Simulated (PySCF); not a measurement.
# RbB: the SCF solver's settings

The same problem is solved with other solver options, one edit a run.

The runs use PySCF 2.14.0; each script names its method and basis.

2 further runs of the same task are left out: 2 for a known fault of the program.

### 1 Where the work starts

RbB: 2 atoms, charge 0, spin multiplicity 1.

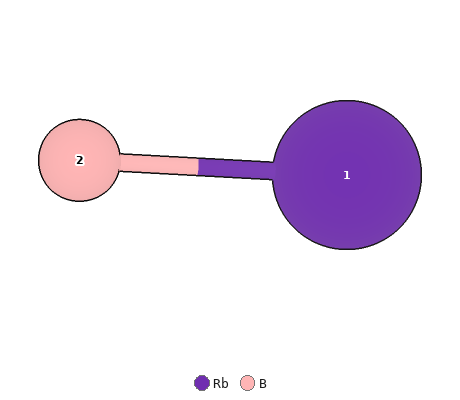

Start geometry, drawn with rubidium purple, boron pink; atoms are numbered from 1 in the order of the file.

### 2 The run that the others are compared with

input.py

```python
from pyscf import gto, scf, mp

mol = gto.M(
    atom='Rb 0 0 0; B 0 0 2.875',
    basis='crenbl',
    ecp={'Rb': 'crenbl', 'B': 'crenbl'},
    charge=0,
    spin=0,
    verbose=4,
)
mf = scf.UHF(mol)
mf.kernel()
mp.MP2(mf).kernel()
mf.dip_moment()
print('orbital energies (hartree):', [e[max(0, n-3):n+3].round(4) for e, n in zip(mf.mo_energy, mol.nelec)])
```

Started as:

```bash
$ OMP_NUM_THREADS=1 python input.py
```

Its log is not repeated here.

In short: E(SCF) = -26.261125 Eh, 11 cycles, E(MP2) − E(SCF) = -0.07255 Eh, μ = 7.91 D (of the SCF density).

The bond length is a typed value, not an optimised one.

### 3 Level shift 0.1 hartree

Variant 1 changes level shift: none → 0.1 hartree.

input.py: that of step 2 with these lines changed.

```diff
@@ -11,2 +11,3 @@
 mf = scf.UHF(mol)
+mf.level_shift = 0.1
 mf.kernel()
```

Started as:

```bash
$ OMP_NUM_THREADS=1 python input.py
```

What it wrote:

```text
PySCF version 2.14.0

[INPUT] verbose = 4
[INPUT] num. atoms = 2
[INPUT] num. electrons = 12
[INPUT] charge = 0
[INPUT] spin (= nelec alpha-beta = 2S) = 0
[INPUT] symmetry False subgroup None
[INPUT] Mole.unit = angstrom
[INPUT] Symbol           X                Y                Z      unit          X                Y                Z       unit  Magmom
[INPUT]  1 Rb     0.000000000000   0.000000000000   0.000000000000 AA    0.000000000000   0.000000000000   0.000000000000 Bohr   0.0
[INPUT]  2 B      0.000000000000   0.000000000000   2.875000000000 AA    0.000000000000   0.000000000000   5.432962608125 Bohr   0.0

nuclear repulsion = 4.96966424168348
number of shells = 18
number of NR pGTOs = 36
number of NR cGTOs = 36
basis = crenbl
ecp = {'Rb': 'crenbl', 'B': 'crenbl'}

******** <class 'pyscf.scf.uhf.UHF'> ********
method = UHF
initial guess = minao
damping factor = 0
level_shift factor = 0.1
DIIS = <class 'pyscf.scf.diis.CDIIS'>
diis_start_cycle = 1
diis_space = 8
diis_damp = 0
SCF conv_tol = 1e-09
SCF conv_tol_grad = None
SCF max_cycles = 50
direct_scf = True
direct_scf_tol = 1e-13
number electrons alpha = 6  beta = 6
Set gradient conv threshold to 3.16228e-05
init E= -16.4288624752956
[... the frontier-level lines of each cycle are left out ...]
cycle= 1 E= -26.0781309350953  delta_E= -9.65  |g|= 0.561  |ddm|= 10.8
cycle= 2 E= -26.237826552994  delta_E= -0.16  |g|= 0.105  |ddm|= 1.11
cycle= 3 E= -26.2530701776047  delta_E= -0.0152  |g|= 0.0368  |ddm|= 0.309
cycle= 4 E= -26.2580240674959  delta_E= -0.00495  |g|= 0.0205  |ddm|=  0.2
cycle= 5 E= -26.2602965259932  delta_E= -0.00227  |g|= 0.009  |ddm|= 0.218
cycle= 6 E= -26.2608353160352  delta_E= -0.000539  |g|= 0.00496  |ddm|= 0.107
cycle= 7 E= -26.2610640811415  delta_E= -0.000229  |g|= 0.00278  |ddm|= 0.0948
cycle= 8 E= -26.2611134376671  delta_E= -4.94e-05  |g|= 0.00125  |ddm|= 0.0426
cycle= 9 E= -26.2611249357562  delta_E= -1.15e-05  |g|= 0.000698  |ddm|= 0.0214
cycle= 10 E= -26.2611279252575  delta_E= -2.99e-06  |g|= 0.000595  |ddm|= 0.00856
cycle= 11 E= -26.2611276829849  delta_E= 2.42e-07  |g|= 0.000528  |ddm|= 0.00306
cycle= 12 E= -26.2611250839007  delta_E= 2.6e-06  |g|= 0.000313  |ddm|= 0.00936
cycle= 13 E= -26.26112454492  delta_E= 5.39e-07  |g|= 0.000199  |ddm|= 0.00404
cycle= 14 E= -26.2611245392509  delta_E= 5.67e-09  |g|= 9.11e-05  |ddm|= 0.00188
cycle= 15 E= -26.2611245543616  delta_E= -1.51e-08  |g|= 4.09e-05  |ddm|= 0.000876
cycle= 16 E= -26.2611245603033  delta_E= -5.94e-09  |g|= 1.73e-05  |ddm|= 0.000554
cycle= 17 E= -26.2611245616841  delta_E= -1.38e-09  |g|= 8.83e-06  |ddm|= 0.000325
cycle= 18 E= -26.2611245621564  delta_E= -4.72e-10  |g|= 4.09e-06  |ddm|= 0.00024
Extra cycle  E= -26.2611245622543  delta_E= -9.79e-11  |g|= 2.9e-06  |ddm|= 8.94e-05
converged SCF energy = -26.2611245622543  <S^2> = 2.4355415e-09  2S+1 = 1

******** <class 'pyscf.mp.ump2.UMP2'> ********
nocc = (np.int64(6), np.int64(6)), nmo = (36, 36)
E(UMP2) = -26.3336697357321  E_corr = -0.0725451734777407
E(SCS-UMP2) = -26.3402915100621  E_corr = -0.079166947807769
E_corr(same-spin) = -0.0091006850371383
E_corr(oppo-spin) = -0.0634444884406024
Dipole moment(X, Y, Z, Debye): -0.00000,  0.00000, -7.91236
orbital energies (hartree): [array([-7.983e-01, -4.380e-01, -1.527e-01,  2.000e-04,  1.730e-02,
        1.730e-02]), array([-7.983e-01, -4.380e-01, -1.527e-01,  2.000e-04,  1.730e-02,
        1.730e-02])]
```

It took 0.96 s on 1 thread of Intel Xeon 6975P-C, shared host.

Outcome: E(SCF) = -26.261125 Eh (no change), 18 cycles, E(MP2) − E(SCF) = -0.07255 Eh, μ = 7.91 D (of the SCF density).

### 4 Initial guess 1e

Variant 2 changes initial guess: minao → 1e.

input.py: that of step 2 with these lines changed.

```diff
@@ -11,2 +11,3 @@
 mf = scf.UHF(mol)
+mf.init_guess = '1e'
 mf.kernel()
```

Started as:

```bash
$ OMP_NUM_THREADS=1 python input.py
```

What it wrote:

```text
[... 22 set-up lines left out, the same as in an earlier log ...]
initial guess = 1e
[... 1 set-up line left out, the same as in an earlier log ...]
level_shift factor = 0
[... 11 set-up lines left out, the same as in an earlier log ...]
Initial guess from hcore.
[... the frontier-level lines of each cycle are left out ...]
init E= -21.5095819774748
cycle= 1 E= -12.9715789104525  delta_E= 8.54  |g|= 2.17  |ddm|= 63.7

cycle= 2 E= -20.3672811894452  delta_E= -7.4  |g|= 1.86  |ddm|=   37
cycle= 3 E= -25.7345630326102  delta_E= -5.37  |g|= 0.559  |ddm|= 29.7
cycle= 4 E= -26.2126697933006  delta_E= -0.478  |g|= 0.178  |ddm|= 5.48
cycle= 5 E= -26.2543839769823  delta_E= -0.0417  |g|= 0.0383  |ddm|= 1.38
cycle= 6 E= -26.2602271600165  delta_E= -0.00584  |g|= 0.0221  |ddm|= 0.459
cycle= 7 E= -26.2608184942086  delta_E= -0.000591  |g|= 0.0126  |ddm|= 0.0623
cycle= 8 E= -26.2611526983204  delta_E= -0.000334  |g|= 0.00225  |ddm|= 0.0727
cycle= 9 E= -26.2612029578594  delta_E= -5.03e-05  |g|= 0.00264  |ddm|= 0.0259
cycle= 10 E= -26.2611445599755  delta_E= 5.84e-05  |g|= 0.00174  |ddm|= 0.0274
cycle= 11 E= -26.2611232428025  delta_E= 2.13e-05  |g|= 0.000499  |ddm|= 0.0361
cycle= 12 E= -26.2611245053441  delta_E= -1.26e-06  |g|= 9.38e-05  |ddm|= 0.0121
cycle= 13 E= -26.261124556237  delta_E= -5.09e-08  |g|= 3e-05  |ddm|= 0.0012
cycle= 14 E= -26.2611245596975  delta_E= -3.46e-09  |g|= 1.67e-05  |ddm|= 0.000328
cycle= 15 E= -26.2611245613832  delta_E= -1.69e-09  |g|= 1.05e-05  |ddm|= 0.000192
cycle= 16 E= -26.2611245622257  delta_E= -8.42e-10  |g|= 2.26e-06  |ddm|= 0.000201
Extra cycle  E= -26.2611245622419  delta_E= -1.62e-11  |g|= 1.36e-06  |ddm|= 2.37e-05
converged SCF energy = -26.2611245622419  <S^2> = 3.4704684e-10  2S+1 = 1

******** <class 'pyscf.mp.ump2.UMP2'> ********
nocc = (np.int64(6), np.int64(6)), nmo = (36, 36)
E(UMP2) = -26.3336697726583  E_corr = -0.0725452104164127
E(SCS-UMP2) = -26.3402915534657  E_corr = -0.0791669912238332
E_corr(same-spin) = -0.00910068608753315
E_corr(oppo-spin) = -0.0634445243288795
Dipole moment(X, Y, Z, Debye): -0.00000, -0.00000, -7.91237
orbital energies (hartree): [array([-7.983e-01, -4.380e-01, -1.527e-01,  2.000e-04,  1.730e-02,
        1.730e-02]), array([-7.983e-01, -4.380e-01, -1.527e-01,  2.000e-04,  1.730e-02,
        1.730e-02])]
```

Run time: 1.2 s. Hardware: 1 thread of Intel Xeon 6975P-C, shared host.

Outcome: E(SCF) = -26.261125 Eh (no change), 16 cycles, E(MP2) − E(SCF) = -0.07255 Eh, μ = 7.91 D (of the SCF density).

### 5 Smearing width 0.01 hartree

Variant 3 changes smearing width: none → 0.01 hartree; step after the SCF: mp2 → none.

input.py: that of step 2 with these lines changed.

```diff
@@ -1,2 +1,2 @@
-from pyscf import gto, scf, mp
+from pyscf import gto, scf
 
@@ -11,4 +11,4 @@
 mf = scf.UHF(mol)
+mf = scf.addons.smearing_(mf, sigma=0.01, method='fermi')
 mf.kernel()
-mp.MP2(mf).kernel()
 mf.dip_moment()
```

Started as:

```bash
$ OMP_NUM_THREADS=1 python input.py
```

What it wrote:

```text
[... 20 set-up lines left out, the same as in an earlier log ...]
******** <class 'pyscf.scf.smearing.SmearingUHF'> ********
method = SmearingUHF
[... 14 set-up lines left out, the same as in an earlier log ...]
init E= -16.4288624752956
    sigma = 0.01  Optimized mu = -0.0655794025559  entropy = 1.66671917829
    Total E(T) = -26.0929942586985  Free energy = -26.1096614504814  E0 = -26.1013278545899
cycle= 1 E= -26.0929942586985  delta_E= -9.66  |g|= 0.613  |ddm|= 10.8
    sigma = 0.01  Optimized mu = -0.174531679201  entropy = 1.37897972968
    Total E(T) = -26.1805683925024  Free energy = -26.1943581897992  E0 = -26.1874632911508
cycle= 2 E= -26.1805683925024  delta_E= -0.0876  |g|= 0.569  |ddm|= 1.22
    sigma = 0.01  Optimized mu = -0.0504533291083  entropy = 0.170346372392
    Total E(T) = -26.2494854912251  Free energy = -26.2511889549491  E0 = -26.2503372230871
cycle= 3 E= -26.2494854912251  delta_E= -0.0689  |g|= 0.186  |ddm|= 0.686
    sigma = 0.01  Optimized mu = -0.0798182057965  entropy = 0.0162078347093
    Total E(T) = -26.2598516093083  Free energy = -26.2600136876554  E0 = -26.2599326484818
cycle= 4 E= -26.2598516093083  delta_E= -0.0104  |g|= 0.0498  |ddm|= 0.248
    sigma = 0.01  Optimized mu = -0.0811615761144  entropy = 0.0138640752003
    Total E(T) = -26.2608682913839  Free energy = -26.2610069321359  E0 = -26.2609376117599
cycle= 5 E= -26.2608682913839  delta_E= -0.00102  |g|= 0.014  |ddm|= 0.178
    sigma = 0.01  Optimized mu = -0.0775371544194  entropy = 0.0205460866768
    Total E(T) = -26.2609365814136  Free energy = -26.2611420422803  E0 = -26.261039311847
cycle= 6 E= -26.2609365814136  delta_E= -6.83e-05  |g|= 0.00197  |ddm|= 0.0722
    sigma = 0.01  Optimized mu = -0.0776931017452  entropy = 0.0202454329054
    Total E(T) = -26.2609738927455  Free energy = -26.2611763470746  E0 = -26.26107511991
cycle= 7 E= -26.2609738927455  delta_E= -3.73e-05  |g|= 0.00187  |ddm|= 0.0282
    sigma = 0.01  Optimized mu = -0.0776846534192  entropy = 0.0202403988336
    Total E(T) = -26.2609678567853  Free energy = -26.2611702607737  E0 = -26.2610690587795
cycle= 8 E= -26.2609678567853  delta_E= 6.04e-06  |g|= 0.00178  |ddm|= 0.00366
    sigma = 0.01  Optimized mu = -0.0779358688927  entropy = 0.0199288139758
    Total E(T) = -26.2609479264905  Free energy = -26.2611472146303  E0 = -26.2610475705604
cycle= 9 E= -26.2609479264905  delta_E= 1.99e-05  |g|= 0.000514  |ddm|= 0.0299
    sigma = 0.01  Optimized mu = -0.0779528451114  entropy = 0.0200604084228
    Total E(T) = -26.2609465343567  Free energy = -26.2611471384409  E0 = -26.2610468363988
cycle= 10 E= -26.2609465343567  delta_E= 1.39e-06  |g|= 0.000181  |ddm|= 0.00956
    sigma = 0.01  Optimized mu = -0.0779176469537  entropy = 0.0201336334154
    Total E(T) = -26.2609458234254  Free energy = -26.2611471597595  E0 = -26.2610464915925
cycle= 11 E= -26.2609458234254  delta_E= 7.11e-07  |g|= 1.58e-05  |ddm|= 0.000924
    sigma = 0.01  Optimized mu = -0.0779176334015  entropy = 0.0201307497784
    Total E(T) = -26.2609458526437  Free energy = -26.2611471601415  E0 = -26.2610465063926
cycle= 12 E= -26.2609458526437  delta_E= -2.92e-08  |g|= 6.26e-06  |ddm|= 0.000199
    sigma = 0.01  Optimized mu = -0.0779180365769  entropy = 0.0201311099218
    Total E(T) = -26.2609458490919  Free energy = -26.2611471601911  E0 = -26.2610465046415
cycle= 13 E= -26.2609458490919  delta_E= 3.55e-09  |g|= 2.79e-06  |ddm|= 3.54e-05
    sigma = 0.01  Optimized mu = -0.0779179863872  entropy = 0.0201312762767
    Total E(T) = -26.2609458474686  Free energy = -26.2611471602313  E0 = -26.26104650385
cycle= 14 E= -26.2609458474686  delta_E= 1.62e-09  |g|= 1.17e-06  |ddm|= 3.94e-05
    sigma = 0.01  Optimized mu = -0.0779180029933  entropy = 0.0201312749037
    Total E(T) = -26.2609458474916  Free energy = -26.2611471602406  E0 = -26.2610465038661
cycle= 15 E= -26.2609458474916  delta_E= -2.3e-11  |g|= 3.18e-07  |ddm|= 2.01e-05
    sigma = 0.01  Optimized mu = -0.0779179873885  entropy = 0.0201312670476
    Total E(T) = -26.2609458475705  Free energy = -26.261147160241  E0 = -26.2610465039057
Extra cycle  E= -26.2609458475705  delta_E= -7.89e-11  |g|= 2.2e-07  |ddm|= 2.69e-06
converged SCF energy = -26.2609458475705  <S^2> = 1.0622614e-12  2S+1 = 1
Dipole moment(X, Y, Z, Debye): -0.00000,  0.00000, -7.90194
orbital energies (hartree): [array([-7.983e-01, -4.381e-01, -1.527e-01,  1.000e-04,  1.720e-02,
        1.720e-02]), array([-7.983e-01, -4.381e-01, -1.527e-01,  1.000e-04,  1.720e-02,
        1.720e-02])]
```

Wall time 0.89 s (1 thread of Intel Xeon 6975P-C, shared host).

Outcome: E(SCF) = -26.260946 Eh (+0.0049 eV from the base), 15 cycles, μ = 7.90 D.

The energy is that at the smeared occupations, without the entropy term.

### 6 Second-order solver on

Variant 4 changes second-order solver: off → on.

input.py: that of step 2 with these lines changed.

```diff
@@ -11,2 +11,3 @@
 mf = scf.UHF(mol)
+mf = mf.newton()
 mf.kernel()
```

Started as:

```bash
$ OMP_NUM_THREADS=1 python input.py
```

What it wrote:

```text
[... 20 set-up lines left out, the same as in an earlier log ...]
******** <class 'pyscf.soscf.newton_ah.SecondOrderUHF'> ********
method = SecondOrderUHF
[... 13 set-up lines left out, the same as in an earlier log ...]
******** <class 'pyscf.scf.uhf.UHF'> Newton solver flags ********
SCF tol = 1e-09
conv_tol_grad = None
max. SCF cycles = 50
[... 2 set-up lines left out, the same as in an earlier log ...]
max_cycle_inner = 12
max_stepsize = 0.05
ah_start_tol = 1e+09
ah_level_shift = 0
ah_conv_tol = 1e-12
ah_lindep = 1e-14
ah_start_cycle = 1
ah_max_cycle = 40
ah_grad_trust_region = 2.5
kf_interval = 4
kf_trust_region = 5
canonicalization = True
Set conv_tol_grad to 3.16228e-05
[... the frontier-level lines of each cycle are left out ...]
Initial guess E= -26.0978029124222  |g|= 0.501755
macro= 0  E= -26.2483773362348  delta_E= -0.150574  |g|= 0.125258  3 KF 19 JK
macro= 1  E= -26.261117058382  delta_E= -0.0127397  |g|= 0.00246989  4 KF 14 JK
macro= 2  E= -26.2611245622468  delta_E= -7.50386e-06  |g|= 4.31765e-05  2 KF 11 JK
macro= 3  E= -26.2611245622468  delta_E= 3.90799e-14  |g|= 6.99425e-06  1 KF 2 JK
Canonicalize SCF orbitals
macro X = 4  E=-26.2611245622468  |g|= 6.99425e-06  total 11 KF 51 JK
converged SCF energy = -26.2611245622468  <S^2> = 6.6538774e-11  2S+1 = 1

******** <class 'pyscf.mp.ump2.UMP2'> ********
nocc = (np.int64(6), np.int64(6)), nmo = (36, 36)
E(UMP2) = -26.333669625149  E_corr = -0.0725450629021705
E(SCS-UMP2) = -26.3402913801294  E_corr = -0.079166817882651
E_corr(same-spin) = -0.00910068184610026
E_corr(oppo-spin) = -0.0634443810560702
Dipole moment(X, Y, Z, Debye):  0.00000, -0.00000, -7.91244
orbital energies (hartree): [array([-7.983e-01, -4.380e-01, -1.527e-01,  2.000e-04,  1.730e-02,
        1.730e-02]), array([-7.983e-01, -4.380e-01, -1.527e-01,  2.000e-04,  1.730e-02,
        1.730e-02])]
```

Wall time 1.3 s (1 thread of Intel Xeon 6975P-C, shared host).

This run: E(SCF) = -26.261125 Eh (no change), 4 macro-iterations, E(MP2) − E(SCF) = -0.07255 Eh, μ = 7.91 D (of the SCF density).

### 7 Comparison

```tsv
run	E(SCF) (hartree)	from base (eV)	cycles	gap (eV)	SCF dipole (D)	after the SCF
base	-26.261125	0	11	4.16	7.91	MP2 correlation -1.974 eV
level shift 0.1 hartree	-26.261125	0.0000	18	4.16	7.91	MP2 correlation -1.974 eV
initial guess 1e	-26.261125	0.0000	16	4.16	7.91	MP2 correlation -1.974 eV
smearing width 0.01 hartree	-26.260946	+0.0049	15	n/a	7.90	n/a
second-order solver on	-26.261125	0.0000	4 macro	4.16	7.91	MP2 correlation -1.974 eV
```

Wall time on 1 thread of Intel Xeon 6975P-C, shared host, start-up included: base 0.9 s; level shift 0.1 hartree 0.96 s; initial guess 1e 1.2 s; smearing width 0.01 hartree 0.89 s; second-order solver on 1.3 s.

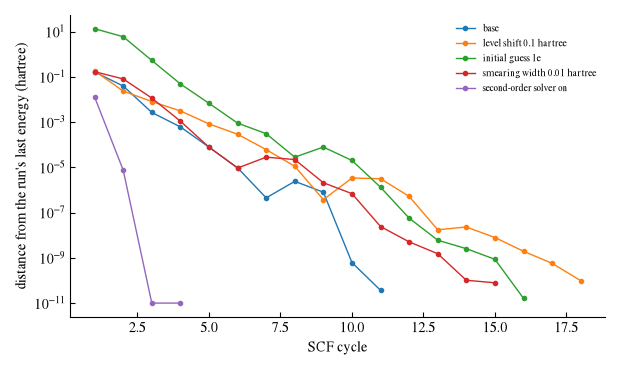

How each run approaches its own final energy.

The SCF energy stays the same, to the digits that matter, with level shift 0.1 hartree or initial guess 1e or second-order solver on. The base needs 11 cycles and the run with level shift 0.1 hartree needs 18.
